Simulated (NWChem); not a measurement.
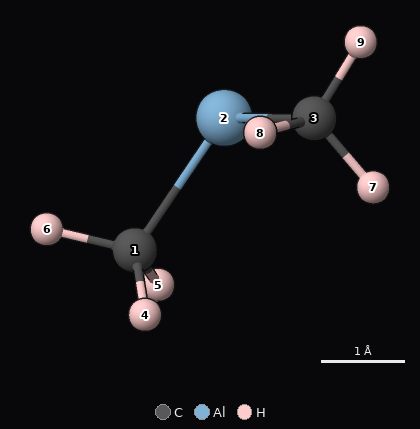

Figure 1. The structure as given in the input (ball-and-stick view, seen at an oblique angle; atoms are numbered from 1 in the order of the input). Sticks mark near contacts. Bond lengths as drawn: Al–C 1.97 Å and C–H 1.09 to 1.10 Å.

## Single-point calculation of C$_{2}$H$_{6}$Al

System: C$_{2}$H$_{6}$Al, multiplicity 4.
Method: B3LYP/6-31G*, UKS (NWChem 7.3.0).

The geometry is that of the parent species in another charge or spin state. The geometry comes from this level: PBE0-D4/def2-TZVP.

Input file
```python
from ase.io import read
from ase.calculators.nwchem import NWChem

atoms = read('c2h6al.xyz')

calc = NWChem(
    label='c2h6al',
    theory='dft',
    memory='2200 mb',
    basis='6-31G*',
    basispar='spherical bse',
    dft={'xc': 'b3lyp', 'mult': '4', 'grid': 'xfine', 'convergence': 'energy 1e-08', 'iterations': '100', 'mulliken': None},
    task='energy',
)
atoms.calc = calc

e = atoms.get_potential_energy()
print(f"E = {e:.6f} eV")
```

File c2h6al.xyz
```
9

C     -0.810700     1.130600    -0.941500
Al     0.731000     0.705500     0.211900
C      0.877300    -1.111400     0.957800
H     -1.467800     0.264500    -1.069000
H     -0.481900     1.460900    -1.931900
H     -1.401500     1.950000    -0.519700
H      0.915300    -1.838200     0.137400
H     -0.021800    -1.337900     1.543500
H      1.748700    -1.270300     1.594400
```

File c2h6al.nwi
```
title "c2h6al"

permanent_dir c2h6al

scratch_dir c2h6al

start c2h6al

geometry units angstrom nocenter noautosym noautoz
  C  -8.1069999999999998e-01 1.1306000000000000e+00 -9.4150000000000000e-01
  Al 7.3099999999999998e-01 7.0550000000000002e-01 2.1190000000000001e-01
  C  8.7729999999999997e-01 -1.1113999999999999e+00 9.5779999999999998e-01
  H  -1.4678000000000000e+00 2.6450000000000001e-01 -1.0690000000000000e+00
  H  -4.8190000000000000e-01 1.4609000000000001e+00 -1.9319000000000000e+00
  H  -1.4015000000000000e+00 1.9500000000000000e+00 -5.1970000000000005e-01
  H  9.1530000000000000e-01 -1.8382000000000001e+00 1.3739999999999999e-01
  H  -2.1800000000000000e-02 -1.3379000000000001e+00 1.5435000000000001e+00
  H  1.7486999999999999e+00 -1.2703000000000000e+00 1.5944000000000000e+00
end

memory 2200 mb

basis spherical bse noprint
   * library 6-31G*
end

dft
  xc b3lyp
  mult 4
  grid xfine
  convergence energy 1e-08
  iterations 100
  mulliken
end

task dft energy
```

Machine: 1 thread of Intel Xeon (Sapphire Rapids), 32 GiB of memory available, shared host.

Launch command:
```bash
export ASE_NWCHEM_COMMAND="nwchem PREFIX.nwi > PREFIX.nwo"
python run.py
```

Output
```
E = -8763.418909 eV
```

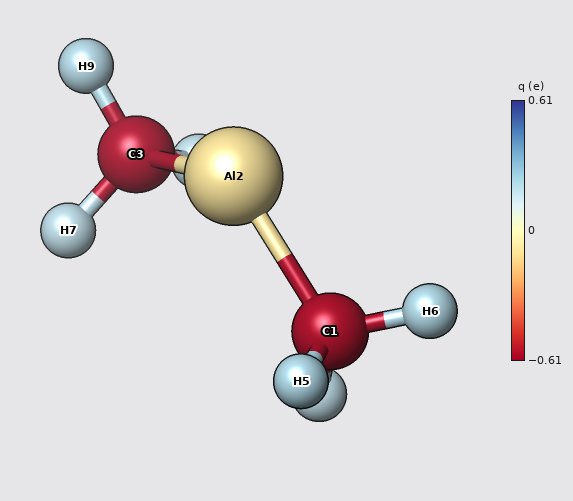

Figure 2. Mulliken charges, as the colour of each atom (ball-and-stick view, seen at an oblique angle; atoms are numbered from 1 in the order of the input; Mulliken charges depend strongly on the basis). By element: C −0.58, Al −0.09 and H +0.19 to +0.22 e.

Results in brief

- outcome: converged
- total energy: −322.049707 hartree
- basis functions: 58
- ⟨S²⟩: 3.755
- dipole moment: 3.03 D
- wall time: 38 s
- peak memory: 0.14 GiB
